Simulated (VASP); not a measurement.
# A VASP study of InP (r2SCAN): structure first, properties next, part 3 of 7

What structure and properties does r2SCAN give InP, and how near are they to the measured ones? Left out of this account: 1 further run (core levels: core levels are not valid at this level). The start is a cell from a database of measured crystal structures.

VASP 6.6.1, plane waves and PAW; the level of theory is named at each step.

So far, gap on the k-mesh (eV): 1.04 in steps 2, 3 and 4. The relaxed cell has a = 5.904 Å (conventional setting).

## 5. Bands along the symmetry lines (r2SCAN)

Level of this step: r2SCAN; plane waves and PAW (In_d, P) (VASP).

The mesh alone shows little of the dispersion and can miss band extrema, so KPOINTS_OPT adds a path through the symmetry points after the self-consistent cycle.

INCAR reads:

```
SYSTEM = InP
PREC = Accurate
ENCUT = 400
EDIFF = 1E-06
NELM = 100
ISMEAR = 0
SIGMA = 0.05
LREAL = .FALSE.
ALGO = Normal
METAGGA = R2SCAN
LASPH = .TRUE.
NBANDS = 21
LORBIT = 11
LWAVE = .FALSE.
LCHARG = .FALSE.
KPAR = 2
```

POSCAR reads:

```
InP
1.0
    0.0000000000      2.9518881636      2.9518881636
    2.9518881636      0.0000000000      2.9518881636
    2.9518881636      2.9518881636      0.0000000000
In P
1 1
Direct
    0.0000000000      0.0000000000      0.0000000000
    0.2500000000      0.2500000000      0.2500000000
```

KPOINTS reads:

```
Automatic mesh
0
Gamma
7 7 7
0 0 0
```

KPOINTS_OPT reads:

```
Line mode
16
Line-mode
Reciprocal
  0.00000000   0.00000000   0.00000000 GAMMA
  0.50000000   0.00000000   0.50000000 X

  0.50000000   0.00000000   0.50000000 X
  0.50000000   0.25000000   0.75000000 W

  0.50000000   0.25000000   0.75000000 W
  0.37500000   0.37500000   0.75000000 K

  0.37500000   0.37500000   0.75000000 K
  0.00000000   0.00000000   0.00000000 GAMMA

  0.00000000   0.00000000   0.00000000 GAMMA
  0.50000000   0.50000000   0.50000000 L

  0.50000000   0.50000000   0.50000000 L
  0.62500000   0.25000000   0.62500000 U

  0.62500000   0.25000000   0.62500000 U
  0.50000000   0.25000000   0.75000000 W

  0.50000000   0.25000000   0.75000000 W
  0.50000000   0.50000000   0.50000000 L

  0.50000000   0.50000000   0.50000000 L
  0.37500000   0.37500000   0.75000000 K

  0.62500000   0.25000000   0.62500000 U
  0.50000000   0.00000000   0.50000000 X
```

Potentials, in the order of the species: In_d and P (PBE family, release 64).

Command:

```console
mpirun -np 2 vasp_std
```

The program printed:

```text
[... set-up lines as in an earlier step ...]
 entering main loop
       N       E                     dE             d eps       ncg     rms          rms(c)
DAV:   1     0.951386301201E+02    0.95139E+02   -0.69588E+03   863   0.801E+02
DAV:   2    -0.252278621899E+02   -0.12037E+03   -0.11196E+03   890   0.253E+02
DAV:   3    -0.355787935790E+02   -0.10351E+02   -0.10249E+02  1001   0.708E+01
DAV:   4    -0.358816769908E+02   -0.30288E+00   -0.30258E+00   998   0.117E+01
DAV:   5    -0.358997853535E+02   -0.18108E-01   -0.18106E-01  1262   0.262E+00    0.729E+00
DAV:   6    -0.322986742812E+02    0.36011E+01   -0.13647E+00  1070   0.213E+01    0.381E+00
DAV:   7    -0.322833652663E+02    0.15309E-01   -0.23352E-01   980   0.296E+00    0.248E+00
DAV:   8    -0.322922046918E+02   -0.88394E-02   -0.14504E-02  1143   0.856E-01    0.113E+00
DAV:   9    -0.322938028374E+02   -0.15981E-02   -0.18717E-03   918   0.275E-01    0.126E-01
DAV:  10    -0.322938297507E+02   -0.26913E-04   -0.31555E-04  1153   0.151E-01    0.147E-01
DAV:  11    -0.322938646736E+02   -0.34923E-04   -0.32016E-05  1046   0.397E-02    0.652E-02
DAV:  12    -0.322938602880E+02    0.43856E-05   -0.30103E-05   988   0.606E-02    0.502E-02
DAV:  13    -0.322938602267E+02    0.61315E-07   -0.17193E-06  1021   0.802E-03
   1 F= -.32293860E+02 E0= -.32293860E+02  d E =-.198049E-12
 Start KPOINTS_OPT (optional k-point list driver)
k-point batch [1-20\160]
       N       E                     dE             ncg
DAV:   1     0.795312861453E+03   -0.55745E+04      863
DAV:   2    -0.165742217977E+04   -0.24527E+04      890
DAV:   3    -0.187272653484E+04   -0.21530E+03      990
DAV:   4    -0.187902917726E+04   -0.63026E+01     1058
DAV:   5    -0.187934838104E+04   -0.31920E+00     1252
DAV:   6    -0.187935296714E+04   -0.45861E-02     1075
DAV:   7    -0.187935317127E+04   -0.20413E-03     1281
DAV:   8    -0.187935317317E+04   -0.19006E-05      936
DAV:   9    -0.187935317326E+04   -0.90247E-07      671
[...]
k-point batch [141-160\160]
       N       E                     dE             ncg
DAV:   1     0.588338623813E+03   -0.10626E+05      897
DAV:   2    -0.178502655994E+04   -0.23734E+04      881
DAV:   3    -0.199200576657E+04   -0.20698E+03     1058
DAV:   4    -0.199778648921E+04   -0.57807E+01     1027
DAV:   5    -0.199806269160E+04   -0.27620E+00     1281
DAV:   6    -0.199806592186E+04   -0.32303E-02     1046
DAV:   7    -0.199806608033E+04   -0.15847E-03     1285
DAV:   8    -0.199806608160E+04   -0.12704E-05      847
DAV:   9    -0.199806608171E+04   -0.10979E-06      660
```

Wall time 6.3 min (2 MPI ranks of AMD EPYC 7571, shared host); peak memory 0.28 GiB.

From OUTCAR (step 5):

```text
   k-points           NKPTS =     20   k-points in BZ     NKDIM =     20   number of bands    NBANDS=     21

   NELECT =      18.0000    total number of electrons

 E-fermi :   5.0048

 k-point     1 :       0.0000    0.0000    0.0000
  band No.  band energies     occupation
    ...
      5      -9.6737      2.00000
      6      -7.0726      2.00000
      7       4.7760      2.00000
      8       4.7760      2.00000
      9       4.7760      2.00000
     10       5.8166      0.00000
     11       9.2149      0.00000
     12       9.2149      0.00000
     13       9.2149      0.00000
     14      13.7853      0.00000
    ...

  Total        0.0114712      0.0114712      0.0114712     -0.0000000     -0.0000000      0.0000000
  in kB        0.3572634      0.3572634      0.3572634     -0.0000000     -0.0000000      0.0000000
  external PRESSURE =       0.3572634 kB  Pullay stress =       0.0000000 kB

  FREE ENERGIE OF THE ION-ELECTRON SYSTEM (eV)
  ---------------------------------------------------
  free  energy   TOTEN  =       -32.2938602267 eV

  energy  without entropy=      -32.2938602267  energy(sigma->0) =      -32.29386023

[... 8 parts as in an earlier step ...]

[... 9 further parts left out ...]
```

Spin-orbit coupling is off here; with elements this heavy it splits and shifts levels by tenths of an eV or more.

This step gave:

- bands: 21
- Fermi energy: 5.005 eV
- pressure: 0.03573 GPa
- least gap on mesh and path: 1.041 eV
- least direct gap on mesh and path: 1.041 eV

The electronic bands at the labelled points (eV, zero at the valence-band top; v1 is the highest filled band, c1 the lowest empty one):

```
    point     v3     v2     v1    c1    c2    c3     c4
        Γ   0.00   0.00   0.00  1.04  4.44  4.44   4.44
        X  -5.78  -2.34  -2.34  2.04  2.55  9.74  10.16
        W  -5.62  -2.97  -2.90  4.58  4.71  5.99   6.59
        K  -5.63  -3.31  -1.95  2.65  4.71  7.96   7.97
        Γ   0.00   0.00   0.00  1.04  4.44  4.44   4.44
        L  -5.76  -0.98  -0.98  1.81  5.16  5.16   7.50
        U  -5.63  -3.31  -1.95  2.65  4.71  7.96   7.97
        W  -5.62  -2.97  -2.90  4.58  4.71  5.99   6.59
        L  -5.76  -0.98  -0.98  1.81  5.16  5.16   7.50
        K  -5.63  -3.31  -1.95  2.65  4.71  7.96   7.97
jump to U  -5.63  -3.31  -1.95  2.65  4.71  7.96   7.97
        X  -5.78  -2.34  -2.34  2.04  2.55  9.74  10.16
```

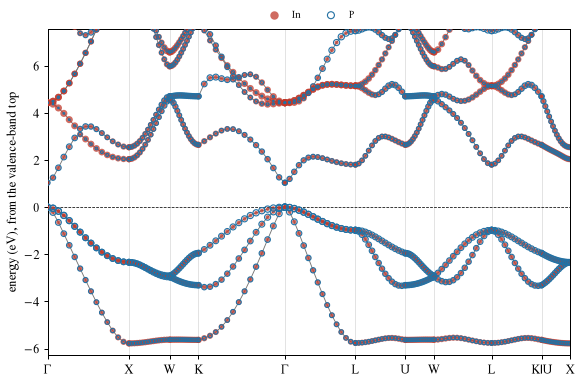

Electronic bands along the path; dots are coloured as in the legend, and their area grows with the weight.

The path finds the gap of the mesh within 0.02 eV, so the mesh comes close to both band edges.

## 6. Density of states (r2SCAN)

A density of states needs more k-points than a total energy; ISMEAR = -5 takes tetrahedra, and LORBIT projects the states on the PAW spheres. The mesh is finer than in the run before.

Edit INCAR of step 5 so:

```diff
@@ -5,3 +5,3 @@
 NELM = 100
-ISMEAR = 0
+ISMEAR = -5
 SIGMA = 0.05
@@ -16 +16,2 @@
 KPAR = 2
+NEDOS = 2001
```

POSCAR is that of step 5.

KPOINTS reads:

```
Automatic mesh
0
Gamma
10 10 10
0 0 0
```

Command:

```console
mpirun -np 2 vasp_std
```

The program printed:

```text
[... set-up lines as in an earlier step ...]
 entering main loop
       N       E                     dE             d eps       ncg     rms          rms(c)
DAV:   1     0.947374940893E+02    0.94737E+02   -0.68255E+03  2030   0.802E+02
DAV:   2    -0.257169589490E+02   -0.12045E+03   -0.11301E+03  2165   0.250E+02
DAV:   3    -0.356022599374E+02   -0.98853E+01   -0.97853E+01  2376   0.689E+01
DAV:   4    -0.358877118596E+02   -0.28545E+00   -0.28518E+00  2450   0.115E+01
DAV:   5    -0.359029282698E+02   -0.15216E-01   -0.15215E-01  2879   0.239E+00    0.729E+00
DAV:   6    -0.323023842818E+02    0.36005E+01   -0.13688E+00  2596   0.213E+01    0.381E+00
DAV:   7    -0.322870626886E+02    0.15322E-01   -0.23142E-01  2312   0.295E+00    0.247E+00
DAV:   8    -0.322958650148E+02   -0.88023E-02   -0.14370E-02  2572   0.856E-01    0.111E+00
DAV:   9    -0.322974360516E+02   -0.15710E-02   -0.18369E-03  2204   0.272E-01    0.130E-01
DAV:  10    -0.322974666986E+02   -0.30647E-04   -0.30237E-04  2748   0.148E-01    0.149E-01
DAV:  11    -0.322975028991E+02   -0.36201E-04   -0.34458E-05  2357   0.457E-02    0.445E-02
DAV:  12    -0.322974963785E+02    0.65206E-05   -0.25974E-05  2339   0.551E-02    0.466E-02
DAV:  13    -0.322974962253E+02    0.15319E-06   -0.18799E-06  2368   0.829E-03
   1 F= -.32297496E+02 E0= -.32297496E+02  d E =0.000000E+00
```

The job ended after 2.7 min (2 MPI ranks; peak memory 0.29 GiB; 4.8 min of CPU time).

OUTCAR, selected parts (step 6):

```text
   k-points           NKPTS =     47   k-points in BZ     NKDIM =     47   number of bands    NBANDS=     21

   NELECT =      18.0000    total number of electrons

 E-fermi :   4.7884

 k-point     1 :       0.0000    0.0000    0.0000
  band No.  band energies     occupation
    ...
      5      -9.6729      2.00000
      6      -7.0749      2.00000
      7       4.7736      2.00000
      8       4.7736      2.00000
      9       4.7736      2.00000
     10       5.8149      0.00000
     11       9.2140      0.00000
     12       9.2140      0.00000
     13       9.2140      0.00000
     14      13.7854      0.00000
    ...

  Total        0.0138954      0.0138954      0.0138954     -0.0000000     -0.0000000      0.0000000
  in kB        0.4327662      0.4327662      0.4327662     -0.0000000     -0.0000000      0.0000000
  external PRESSURE =       0.4327662 kB  Pullay stress =       0.0000000 kB

  FREE ENERGIE OF THE ION-ELECTRON SYSTEM (eV)
  ---------------------------------------------------
  free  energy   TOTEN  =       -32.2974962253 eV

  energy  without entropy=      -32.2974962253  energy(sigma->0) =      -32.29749623

[... 7 parts as in an earlier step ...]

[... 10 further parts left out ...]
```

This step gave:

* irreducible k-points: 47
* free energy (TOTEN): -32.30 eV
* Fermi energy: 4.788 eV
* pressure: 0.04328 GPa

The density of states has structure finer than the step of the table below, so its rows give means over 1 eV, whole bins alone (the curve runs from -12.0 to 8.97 eV). Peaks (eV: height): total -5.5: 3.40, 3.1: 2.29, 4.8: 2.65, 6.1: 2.09; P p -5.5: 0.500, -3.0: 0.385, -1.1: 0.544, 4.8: 0.297; In p -3.1: 0.260, -2.3: 0.330, 4.8: 0.387, 6.1: 0.390; In s -5.6: 1.22, 3.1: 0.354; P s -9.5: 0.921, 3.1: 0.127.

States under -12.0 eV and over 9.0 eV are left out. Table of density of states by energy, zero at the valence-band top; means over each step; values in states/eV/cell:

```csv
energy (eV),total,P p,In p,In s,P s,In d
-11,0.468,0.00231,0.00943,0.0641,0.178,0.0182
-10,1.36,0.00451,0.0599,0.0852,0.592,0.0917
-9,0.124,1.2e-4,0.00732,0.00167,0.0588,0.00962
-8,0,0,0,0,0,0
-7,0,0,0,0,0,0
-6,0.493,0.0722,0.0128,0.184,0.00907,0.00275
-5,0.983,0.147,0.0403,0.311,0.0444,0.0120
-4,0.296,0.0486,0.0170,0.0698,0.0259,0.00788
-3,1.08,0.254,0.163,0.0429,0.0184,0.0195
-2,1.74,0.489,0.277,0.0304,0.0131,0.0385
-1,1.27,0.420,0.177,0.0100,0.00489,0.0459
0,0.136,0.0512,0.0134,4.8e-4,2.7e-4,0.00757
1,0.00134,1.3e-4,1.5e-5,3.4e-4,3.1e-4,0
2,0.265,0.0217,0.0215,0.0466,0.0299,0.00620
3,1.65,0.177,0.136,0.253,0.0995,0.0535
4,0.949,0.121,0.107,0.0934,0.0296,0.0321
5,1.56,0.165,0.275,0.0558,0.0188,0.0537
6,1.52,0.151,0.299,0.0197,0.0197,0.0562
7,1.12,0.152,0.174,0.0146,0.0199,0.0512
8,1.05,0.114,0.127,0.0113,0.0124,0.0664
```

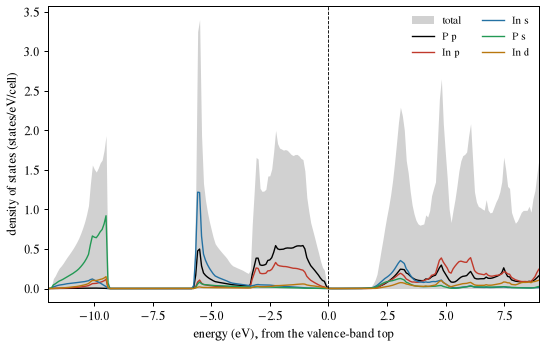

Density of states against energy.

The gap on this mesh is 1.04 eV. In the top eV of the valence band the largest shares in the PAW spheres are P p 36 % and In p 12 %; in the lowest eV of the conduction band, In s 24 %, P s 18 % and P p 10 %. The rest lies in smaller channels or between the spheres.

(Part 3 of 7 ends here.)

[Lines on the potential files, build, host, timing and source positions are cut from VASP's logs without a mark.]

[Logs are printed without paths, hosts, clocks, repeated set-up lines and the standing remarks that a program may print on its own settings, such as how far it seeks lower states.]

[Hosts, paths, dates, database ids (printed as entryN), source tags and the programs' standing remarks are cut or masked in the printed files.]

[A measured line is paired with the nearest computed mode of its activity, which favours agreement.]

[In band tables of VASP the shares of atoms and orbitals are scaled to a sum of 1 inside the atoms' spheres.]
